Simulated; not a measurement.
# W2NOS MXene monolayer in a perpendicular field

Wanted: the out-of-plane response of the W2NOS MXene monolayer. A positive field points along +c.

Calculated with an electronic-structure code; plane-wave DFT, PBE-D3(BJ), built-in PAW (set soft_1); PAW set soft_1, in the first sound run; inputs show where later runs differ.

## 1. The starting structure

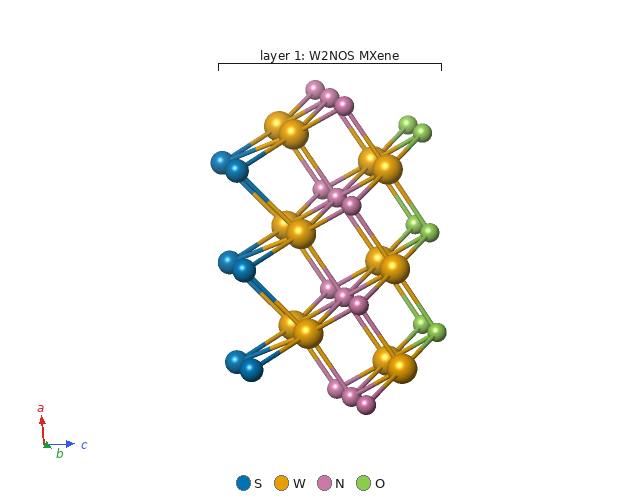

The starting structure, seen from the side, with the c axis across the page (sulfur blue, tungsten orange, nitrogen pink, oxygen green). 3×2×1 cells are drawn. Some periodic images of atoms are drawn too.

The cell holds 5 atoms: 1 S, 2 W, 1 N and 1 O. Cell: a = 3.054 Å, b = 3.054 Å, c = 41.767 Å, α = 90.0°, β = 90.0°, γ = 120.0°. Vacuum lies along c.

As a file:

```cif
data_structure
_symmetry_space_group_name_H-M 'P 1'
_symmetry_Int_Tables_number 1
_cell_length_a 3.0539
_cell_length_b 3.0539
_cell_length_c 41.7671
_cell_angle_alpha 90.000
_cell_angle_beta 90.000
_cell_angle_gamma 120.000
_cell_volume 337.35
loop_
_atom_site_label
_atom_site_type_symbol
_atom_site_fract_x
_atom_site_fract_y
_atom_site_fract_z
_atom_site_occupancy
S1 S 0.33333 0.66667 0.43575 1
W2 W 0.66667 0.33333 0.47845 1
N3 N 0.00000 0.00000 0.50730 1
W4 W 0.33333 0.66667 0.53615 1
O5 O 0.66667 0.33333 0.56425 1
```

## 2. Relaxing the slab

The starting cell is a guess, so the in-plane lattice and the atoms are relaxed first, with the slab cut off from its images along the normal.

File input.yaml:

```yaml
crystal:
  lattice:
    - [3.053908, 0.0, 0.0]
    - [-1.526954, 2.6447619088, 0.0]
    - [0.0, 0.0, 41.7671113722]
  atoms:
    - { symbol: S, position: [0.3333333333, 0.6666666667, 0.4357495504] }
    - { symbol: W, position: [0.6666666667, 0.3333333333, 0.4784533442] }
    - { symbol: "N", position: [0.0, 0.0, 0.5073035733] }
    - { symbol: W, position: [0.3333333333, 0.6666666667, 0.5361538025] }
    - { symbol: O, position: [0.6666666667, 0.3333333333, 0.5642504496] }
  periodic: [true, true, false]
kpoints:
  mp_grid: { grid: [12, 12, 1] }
hamiltonian:
  xc: pbe
  dispersion: d3bj
  pseudopotentials: { kind: paw, paw: { folder: soft_1 } }
scf:
  occupations: { method: fermi_dirac, width: 0.05 }
  convergence: { dr2_threshold: 1.0e-09 }
relax:
  f_tol: 0.004
  max_steps: 90
  cell: {}
output:
  write_potential: true
  write_density: true
  volumetric_format: npy
```

Started as:

```
$ dft run input.yaml --threads 4 --pin off --max-ram 6144MiB --backend cpu --events-out ev --progress --plain --runs-dir out
```

Numbers of over 12 decimals in the logs are rounded to 6 here.

The log of the run:

```text
Warning: relax.cell: scf.convergence.dr2_threshold = 1e-9 eV is looser than the 2.11731525683e-10 eV advised for a relaxation that steers and ends on the stress (1e-10 eV for each atom of the cell: 5, times the square of relax.cell.stress_2d_tol = 0.05 N/m over 15.4 Å (the atoms' height at the walk's start and 5 Å past either face), 3.254e-2 GPa, over a crystal's default 0.05). What an SCF threshold leaves in a stress goes as its square root, and in the free energy as the threshold itself, and one threshold admits the most on a small cell: [figures from the program's tests cut] Set scf.convergence.dr2_threshold to 2.11731525683e-10 eV or tighter. [rest of the remark cut]
Engine: dft, aarch64-unknown-linux-gnu
Pseudopotentials: kind: paw
Pseudopotential: S, paw, valence charge 6, recommended cutoff 420 eV (normal), soft_1/S.paw
Pseudopotential: W, paw, valence charge 14, recommended cutoff 420 eV (normal), soft_1/W.paw
Pseudopotential: N, paw, valence charge 5, recommended cutoff 420 eV (normal), soft_1/N.paw
Pseudopotential: O, paw, valence charge 6, recommended cutoff 420 eV (normal), soft_1/O.paw
Functional definition: PBE
  parameter kappa = 0.804
  parameter beta = 0.066725
  exchange = pbe_x(kappa = kappa, mu = beta*pi^2/3)
  correlation = pbe_c(beta = beta)
Crystal: 5 atoms, lattice volume = 337.347 Å³
Basis set: ecut = 420 eV, 6547 PW (Γ), exchange–correlation on 48×48×576 points (8 copies of the dense FFT grid, shifted against one another)
Bands: 28, of which v1, the nominal top of the filled ones, is band 23 counted from 1 (22 counted from 0)
Symmetry: 6 space group operations
Space group: P3m1 (ITA 156), of the structure as read, at distance tolerance 7.0e-5 Å
k-points: 19 of 144 (time reversal used)
Non-local potential: S, projectors of the file, l = 0: 2, l = 1: 2, l = 2: 1
Non-local potential: W, projectors of the file, l = 0: 3, l = 1: 2, l = 2: 2, l = 3: 1
Non-local potential: N, projectors of the file, l = 0: 2, l = 1: 2, l = 2: 1
Non-local potential: O, projectors of the file, l = 0: 2, l = 1: 2, l = 2: 1
PAW form: soft (Blöchl's): semilocal exchange-correlation on the pseudo side does not see the compensation charge
PAW one-centre angular grid: S, 110 points (default); XC on 64 Gauss nodes
PAW one-centre angular grid: W, 590 points (default); XC on 64 Gauss nodes
PAW one-centre angular grid: N, 110 points (default); XC on 64 Gauss nodes
PAW one-centre angular grid: O, 110 points (default); XC on 64 Gauss nodes
Initial density: superposition of atomic densities (neutral atoms: chi_scale 0, normalization atom)
Initial wavefunctions: pseudopotential atomic-orbital guess
Functional: x = pbe(κ = 0.804, μ = 0.219515), c = pbe(β = 0.066725)
SCF iter   1: F=—  HF=-22629.716298 eV  |F-HF|=—  |Δ(HF+E_count)|=         —  Δρ=5.77e-2  dr2=1.34e1  ethr=3.10e-3  ⟨swp⟩=16.6  Hψ=4486  notcnv=0
preconditioner: auto → LDOS  [metal: Δε(μ)=0.031 eV  Ē_g=10.312 eV  σ=0.050 eV  W_gap=0.15  n_scr=24 (ndim 8)  ℏωp=10.9 eV  f_vac=0.786  D(μ)=4.44/eV (n_scr^D=20)  β→1.0]
SCF iter   2: F=—  HF=-22626.872405 eV  |F-HF|=—  |Δ(HF+E_count)|=    2.84e0  Δρ=2.84e-2  dr2=2.59e0  ethr=3.10e-3  ⟨swp⟩=4.9  Hψ=1927  notcnv=0  defer=1
SCF iter   3: F=—  HF=-22626.607602 eV  |F-HF|=—  |Δ(HF+E_count)|=   2.65e-1  Δρ=1.43e-2  dr2=7.71e-1  ethr=3.10e-3  ⟨swp⟩=3.8  Hψ=1470  notcnv=0
SCF iter   4: F=—  HF=-22626.464129 eV  |F-HF|=—  |Δ(HF+E_count)|=   1.43e-1  Δρ=3.55e-3  dr2=1.61e-1  ethr=1.71e-3  ⟨swp⟩=3.5  Hψ=1120  notcnv=0
SCF iter   5: F=—  HF=-22626.456323 eV  |F-HF|=—  |Δ(HF+E_count)|=   7.81e-3  Δρ=1.47e-3  dr2=2.17e-2  ethr=3.58e-4  ⟨swp⟩=2.5  Hψ=945  notcnv=0
SCF iter   6: F=—  HF=-22626.457410 eV  |F-HF|=—  |Δ(HF+E_count)|=   1.09e-3  Δρ=4.21e-4  dr2=1.60e-3  ethr=4.83e-5  ⟨swp⟩=3.5  Hψ=1183  notcnv=0
SCF iter   7: F=—  HF=-22626.457250 eV  |F-HF|=—  |Δ(HF+E_count)|=   1.60e-4  Δρ=1.20e-4  dr2=2.31e-4  ethr=3.56e-6  ⟨swp⟩=3.7  Hψ=1214  notcnv=0
SCF iter   8: F=—  HF=-22626.457272 eV  |F-HF|=—  |Δ(HF+E_count)|=   2.16e-5  Δρ=3.50e-5  dr2=2.15e-5  ethr=5.13e-7  ⟨swp⟩=2.3  Hψ=849  notcnv=0
SCF iter   9: F=—  HF=-22626.457275 eV  |F-HF|=—  |Δ(HF+E_count)|=   3.59e-6  Δρ=1.34e-5  dr2=7.11e-7  ethr=4.77e-8  ⟨swp⟩=3.2  Hψ=1021  notcnv=0
SCF iter  10: F=—  HF=-22626.457433 eV  |F-HF|=—  |Δ(HF+E_count)|=   1.58e-4  Δρ=3.45e-6  dr2=8.63e-8  ethr=1.58e-9  ⟨swp⟩=3.7  Hψ=1294  notcnv=0
SCF iter  11: F=—  HF=-22626.457433 eV  |F-HF|=—  |Δ(HF+E_count)|=   1.26e-7  Δρ=8.82e-7  dr2=7.14e-9  ethr=1.92e-10  ⟨swp⟩=2.9  Hψ=1047  notcnv=0
SCF iter  12: F=-22626.457433 eV  HF=-22626.457433 eV  |F-HF|=4.32e-9  |Δ(HF+E_count)|=   1.96e-8  Δρ=2.09e-7  dr2=2.18e-10  ethr=2.22e-12  ⟨swp⟩=15.1  Hψ=5358  notcnv=0
SCF 1 converged in 12 iterations: F = -22626.457433 eV  dr2 = 2.18e-10
  greatest PAW one-centre occupation: 0.999 electrons in one spin orbital (limit 2), on the W atom at site 3 (counted from 0), in its partial waves of l = 0
relax step   1: F+E_penalty+E_count = -22626.45743283 eV  Δ(F+E_penalty+E_count) = +0.000e0 eV  max|allowed force component| = 3.024e0 eV/Å  Δτ_max = 0.0000 Å  P = -2.020 N/m  Ω = 337.347 Å³  fix = [c, alpha, beta]  reactions: c -0.000 N/m  (12 SCF iters, accepted)
Crystal: 5 atoms, lattice volume = 336.883 Å³
Initial density: handed on by an earlier stage of this run
Initial wavefunctions: those handed on with the density
iter 1 solved again at ethr=3.54e-4 eV; its pass at ethr=3.10e-3 eV (dr2=1.59e-1 eV) is discarded
SCF iter   1: F=—  HF=-22626.736030 eV  |F-HF|=—  |Δ(HF+E_count)|=         —  Δρ=5.28e-3  dr2=2.15e-1  ethr=3.54e-4  ⟨swp⟩=3.0  Hψ=5121  notcnv=0
eigensolver tolerance schedule calibrated: the retry pair's looser diagonalisation under-reported the residual by θ = 0.26 (0.28/decade); ethr = c·dr2/N_el runs at the constant in force after the calibration composes with the one it found (an armed cap, an earlier calibration), c = 1.3e-2
preconditioner: auto → LDOS  [metal: Δε(μ)=0.018 eV  Ē_g=9.355 eV  σ=0.050 eV  W_gap=0.09  n_scr=24 (ndim 8)  ℏωp=10.9 eV  f_vac=0.796  D(μ)=2.77/eV (n_scr^D=16)  β→1.0]
SCF iter   2: F=—  HF=-22626.717371 eV  |F-HF|=—  |Δ(HF+E_count)|=   1.87e-2  Δρ=2.78e-3  dr2=8.06e-2  ethr=6.25e-5  ⟨swp⟩=4.3  Hψ=1672  notcnv=0
SCF iter   3: F=—  HF=-22626.709378 eV  |F-HF|=—  |Δ(HF+E_count)|=   7.99e-3  Δρ=8.46e-4  dr2=5.09e-3  ethr=2.34e-5  ⟨swp⟩=4.9  Hψ=1582  notcnv=0
SCF iter   4: F=—  HF=-22626.708685 eV  |F-HF|=—  |Δ(HF+E_count)|=   6.93e-4  Δρ=1.87e-4  dr2=2.58e-4  ethr=1.48e-6  ⟨swp⟩=4.4  Hψ=1384  notcnv=0
[...]
relax step   5: F+E_penalty+E_count = -22627.00691536 eV  Δ(F+E_penalty+E_count) = -1.019e-2 eV  max|allowed force component| = 2.067e-1 eV/Å  Δτ_max = 0.0529 Å  P = -1.354 N/m  Ω = 313.173 Å³  energy of the carried Pulay correction = +7.479e-3 eV  fix = [c, alpha, beta]  reactions: c -0.000 N/m  (9 SCF iters, accepted)
relax step   6: F+E_penalty+E_count = -22627.00918405 eV  Δ(F+E_penalty+E_count) = -2.269e-3 eV  max|allowed force component| = 1.791e-1 eV/Å  Δτ_max = 0.0336 Å  P = -1.988 N/m  Ω = 311.707 Å³  energy of the carried Pulay correction = +7.950e-3 eV  fix = [c, alpha, beta]  reactions: c -0.000 N/m  (8 SCF iters, accepted)
relax step   7: F+E_penalty+E_count = -22627.01481614 eV  Δ(F+E_penalty+E_count) = -5.632e-3 eV  max|allowed force component| = 3.255e-2 eV/Å  Δτ_max = 0.0100 Å  P = -0.294 N/m  Ω = 309.845 Å³  energy of the carried Pulay correction = +8.552e-3 eV  fix = [c, alpha, beta]  reactions: c -0.000 N/m  (8 SCF iters, accepted)
relax step   8: F+E_penalty+E_count = -22627.01503096 eV  Δ(F+E_penalty+E_count) = -2.148e-4 eV  max|allowed force component| = 8.074e-3 eV/Å  Δτ_max = 0.0026 Å  P = -0.022 N/m  Ω = 309.602 Å³  energy of the carried Pulay correction = +8.631e-3 eV  fix = [c, alpha, beta]  reactions: c -0.000 N/m  (7 SCF iters, accepted)
relax step   9: F+E_penalty+E_count = -22627.01503678 eV  Δ(F+E_penalty+E_count) = -5.820e-6 eV  max|allowed force component| = 2.617e-4 eV/Å  Δτ_max = 0.0003 Å  P = +0.001 N/m  Ω = 309.590 Å³  energy of the carried Pulay correction = +8.635e-3 eV  fix = [c, alpha, beta]  reactions: c +0.000 N/m  (5 SCF iters, accepted)
relax step  10: F+E_penalty+E_count = -22627.00989683 eV  Δ(F+E_penalty+E_count) = +5.140e-3 eV  max|allowed force component| = 1.082e-3 eV/Å  Δτ_max = 0.0000 Å  P = -0.148 N/m  Ω = 309.590 Å³  fix = [c, alpha, beta]  reactions: c -0.000 N/m  stress off target by 1.48e-1 N/m on what of the cell is left free  SCF on the basis re-selected at this cell (its energy is not comparable with the rows above)  (6 SCF iters)
relax step  11: F+E_penalty+E_count = -22627.01001910 eV  Δ(F+E_penalty+E_count) = -1.223e-4 eV  max|allowed force component| = 9.128e-4 eV/Å  Δτ_max = 0.0015 Å  P = +0.000 N/m  Ω = 309.301 Å³  energy of the carried Pulay correction = +9.075e-5 eV  fix = [c, alpha, beta]  reactions: c +0.000 N/m  (6 SCF iters, accepted)
iter 1 solved again at ethr=3.74e-7 eV; its pass at ethr=3.10e-3 eV (dr2=1.68e-4 eV) is discarded
SCF iter   1: F=—  HF=-22627.009797 eV  |F-HF|=—  |Δ(HF+E_count)|=         —  Δρ=2.34e-6  dr2=2.47e-8  ethr=3.74e-7  ⟨swp⟩=7.1  Hψ=7630  notcnv=0
eigensolver tolerance schedule: the retry pair's looser diagonalisation over-reported the residual by 6815.79 of it (diagonalisation noise at 4.61 of the residual, at the tolerance the schedule requests for it); recorded, not acted on — ethr = c·dr2/N_el stays at c = 1.0e-1
preconditioner: auto → LDOS  [metal: Δε(μ)=0.118 eV  Ē_g=9.315 eV  σ=0.050 eV  W_gap=0.47  n_scr=26 (ndim 8)  ℏωp=11.4 eV  f_vac=0.783  D(μ)=1.71/eV (n_scr^D=12)  β→1.0]
SCF iter   2: F=—  HF=-22627.009926 eV  |F-HF|=—  |Δ(HF+E_count)|=   1.30e-4  Δρ=2.40e-6  dr2=6.83e-8  ethr=5.48e-11  ⟨swp⟩=6.9  Hψ=2457  notcnv=0
SCF iter   3: F=—  HF=-22627.009926 eV  |F-HF|=—  |Δ(HF+E_count)|=   3.18e-9  Δρ=6.83e-7  dr2=1.08e-8  ethr=5.48e-11  ⟨swp⟩=3.7  Hψ=967  notcnv=0
SCF iter   4: F=—  HF=-22627.009926 eV  |F-HF|=—  |Δ(HF+E_count)|=  3.82e-10  Δρ=4.89e-7  dr2=2.23e-9  ethr=2.39e-11  ⟨swp⟩=1.6  Hψ=676  notcnv=0
SCF iter   5: F=-22627.009926 eV  HF=-22627.009926 eV  |F-HF|=4.73e-11  |Δ(HF+E_count)|=  6.18e-11  Δρ=1.41e-7  dr2=1.28e-10  ethr=2.22e-12  ⟨swp⟩=18.9  Hψ=5438  notcnv=0
SCF 12 converged in 5 iterations: F = -22627.009926 eV  dr2 = 1.28e-10
relax step  12: F+E_penalty+E_count = -22627.00992629 eV  Δ(F+E_penalty+E_count) = +9.281e-5 eV  max|allowed force component| = 9.005e-4 eV/Å  Δτ_max = 0.0000 Å  P = -0.001 N/m  Ω = 309.301 Å³  fix = [c, alpha, beta]  reactions: c -0.000 N/m  stress off target by 1.07e-3 N/m on what of the cell is left free  SCF on the basis re-selected at this cell (its energy is not comparable with the rows above)  (5 SCF iters)
basis re-selected at this cell: Δ(F+E_penalty+E_count) = +9.281e-5 eV, ΔP = -0.002 N/m vs the last step (what re-selecting the basis moved, of the pressure what is left beyond the Pulay correction that the steps carried, after the strain that the cell walked since its last selection, with what the two solves' SCF thresholds leave and, on support functions, any second-order correction that the steps lacked; it is no m [...]
WARN: The output density's exchange-correlation potential varies sharply where the density is thin. Do not read a vacuum level from v_tot or v_xc, or from such a field of the output density. On a cell that repeats whose density bears no net charge and no dipole along the vacuum's axis use v_es (v_loc + v_h of the components); under efield.dipole_correction with no amplitude use v_es + v_field, which holds any externa [...]
SCF converged after 5 iterations
Free energy (F): -22627.009926 eV
Harris-Foulkes:  -22627.009926 eV  (|F-HF|=4.73e-11)
Internal energy: -22626.994120 eV  (E = F + TS)
E sigma→0 (E₀):  -22627.002023 eV
Entropy (-TS):   -0.015806 eV (-3.161 meV/atom)
Fermi energy:    -5.530309 eV
--- Per-component energies (eV) ---
  E_band       = -1227.725682
  E_kinetic    = 1249.293149
  E_local      = -205131.388410  (includes V_loc(G=0)·N_el)
  E_nonlocal   = 71.607024
  E_hartree    = 101845.565222
  E_xc         = -755.389214
  E_vxc        = -712.404865  (∫ρ·V_xc dr)
  E_paw        = -18053.809158  (= ΣΔE_a)
  E_vpaw       = -395.963136  (= ΣTr[D̂ρ^β])
  E_aug_tail   = 0.001940  (compensation charges beyond the density's cutoff)
  E_ewald      = 98148.691263
  E_disp       = -1.565935  (pairwise vdW)
  E_smearing   = -0.015806  (= −TS)
  E_closure    = 0.000000  (closes the sum)
  Σ components = -22627.009926   (vs F -22627.009926, Δ=0.00e0)
--- Forces (eV/Å), atoms counted from 1 ---
  atom   1  S      0.00000000    -0.00000000    -0.00039908
  atom   2  W      0.00000000     0.00000000     0.00074788
  atom   3  N     -0.00000000     0.00000000     0.00027897
  atom   4  W      0.00000000    -0.00000000    -0.00090005
  atom   5  O      0.00000000    -0.00000000     0.00027444
  max |Σ_I F_I| component: 2.15e-6 eV/Å
--- 2D stress c σ (N/m, compression-positive) ---
       -0.001070       0.000000      -0.000000
        0.000000      -0.001070      -0.000000
       -0.000000      -0.000000      -0.000000
  P = ½ c Tr σ = -0.0011 N/m
--- Band table (eV; the first three rows and the last of 19) ---
  k-point 0: bands = [... 19 lower, -7.2221, -7.2221, -6.0884, -6.0884, -5.3506, -5.3506, -5.2590, -2.7460, ... 1 higher]
  k-point 1: bands = [... 19 lower, -7.4680, -7.4224, -6.0901, -5.8144, -5.5119, -5.2801, -5.1265, -2.9932, ... 1 higher]
  k-point 2: bands = [... 19 lower, -7.5733, -7.4864, -6.3341, -5.7705, -5.6302, -4.7383, -4.7278, -3.0465, ... 1 higher]
  k-point 18: bands = [... 19 lower, -9.7545, -5.9190, -5.5048, -4.6494, -4.6415, -4.4870, -3.5211, -2.4396, ... 1 higher]
  the weakly bound empty levels are not read free of the cell's end (no_gap_told)
--- Relaxed structure (10 steps of the walk, 10 accepted, 2 SCFs on fresh bases) ---
  F+E_penalty+E_count = -22627.00992629 eV   max|allowed force component| = 9.005e-4 eV/Å   (the final SCF, on the basis selected at the relaxed cell)
  cell:  # Å, volume = 309.3008 Å³
    - [2.924206, -4.799925808885402e-18, 0]
    - [-1.462103, 2.532437, 0]
    - [0, 0, 41.7671113722]
  atoms:
    - { symbol: S, position: [0.333333, 0.666667, 0.431602] }
    - { symbol: W, position: [0.666667, 0.333333, 0.471664] }
    - { symbol: N, position: [2.049566798192665e-18, 0, 0.508653] }
    - { symbol: W, position: [0.333333, 0.666667, 0.540680] }
    - { symbol: O, position: [0.666667, 0.333333, 0.569312] }
```

It took 54 s on 4 threads of Arm Neoverse V2, shared host; peak memory 0.7 GiB.

Step by step:

```
step  energy less that of the first step (eV)  largest force component (eV/Å)  volume (Å³)
   1                                   0.0000                          3.0243       337.35
   2                                  -0.2514                          1.0116       336.88
   3                                  -0.4167                          0.3455       329.89
   4                                  -0.5393                          0.4321       307.37
   5                                  -0.5495                          0.2067       313.17
   6                                  -0.5518                          0.1791       311.71
   7                                  -0.5574                          0.0326       309.85
   8                                  -0.5576                          0.0081       309.60
   9                                  -0.5576                          0.0003       309.59
 10*                                  -0.5525                          0.0011       309.59
  11                                  -0.5526                          0.0009       309.30
 12*                                  -0.5525                          0.0009       309.30
```

Relaxation steps marked * repeat the geometry before them on a plane-wave basis chosen anew for their cell, so energy and pressure can jump there.

Forces are held to the 6 operations that the run works with; a distortion that breaks them can't arise in this run.

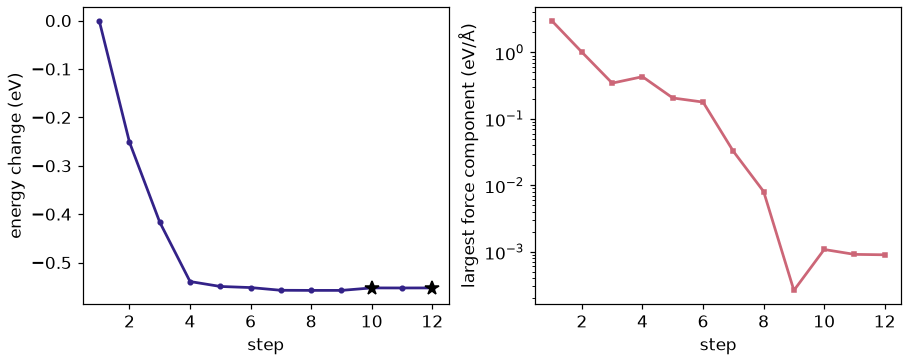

Energy and largest force along the relaxation. Stars mark steps on a basis chosen anew.

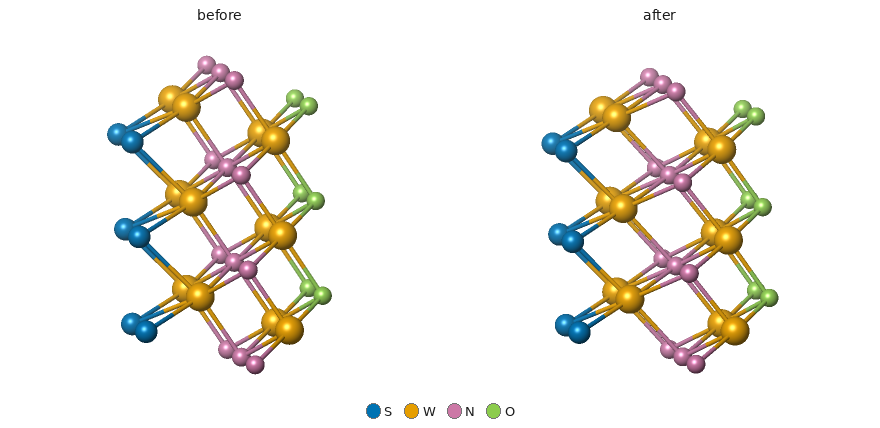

The structure before and after the relaxation, drawn at the same scale.

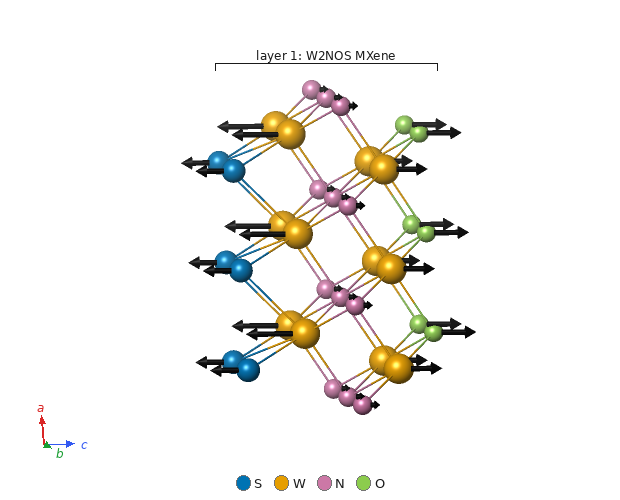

Displacements in the relaxation, exaggerated, measured against the changing cell; the longest in the cell stands for 0.28 Å. 3×2×1 cells are drawn. Some periodic images of atoms are drawn too.

```
cell as run  before  after  change
      a (Å)   3.054  2.924  -4.2 %
      b (Å)   3.054  2.924  -4.2 %
```

The atoms that moved most (Å, along periodic axes as changes of fractional coordinates times the final cell, across vacuum about the mean position):

```
atom     dx     dy      dz  length
  W2  0.000  0.000  -0.284   0.284
  O5  0.000  0.000   0.211   0.211
  W4  0.000  0.000   0.189   0.189
  S1  0.000  0.000  -0.173   0.173
  N3  0.000  0.000   0.056   0.056
```

The relaxed structure:

```xyz
5
Lattice="2.9242 0.0000 0.0000 -1.4621 2.5324 0.0000 0.0000 0.0000 41.7671" Properties=species:S:1:pos:R:3
S     0.0000    1.6883   18.0268
W     1.4621    0.8441   19.7000
N     0.0000    0.0000   21.2450
W     0.0000    1.6883   22.5826
O     1.4621    0.8441   23.7785
```

This step gave:

```yaml
energy_at_zero_smearing: -22627.0020 eV
```

The lattice constant a goes from 3.054 to 2.924 Å.

[end of part 1 of 3]

[Logs are printed without paths, hosts, clocks, repeated set-up lines and the standing remarks that a program may print on its own settings, such as how far it seeks lower states.]

[Hosts, paths, dates, database ids (printed as entryN), source tags and the programs' standing remarks are cut or masked in the printed files.]

[Maps of the electrostatic potential energy from the program leave out the sawtooth potential of an applied field or a dipole correction, so their vacuum need not be flat; planar profiles and work functions include it.]
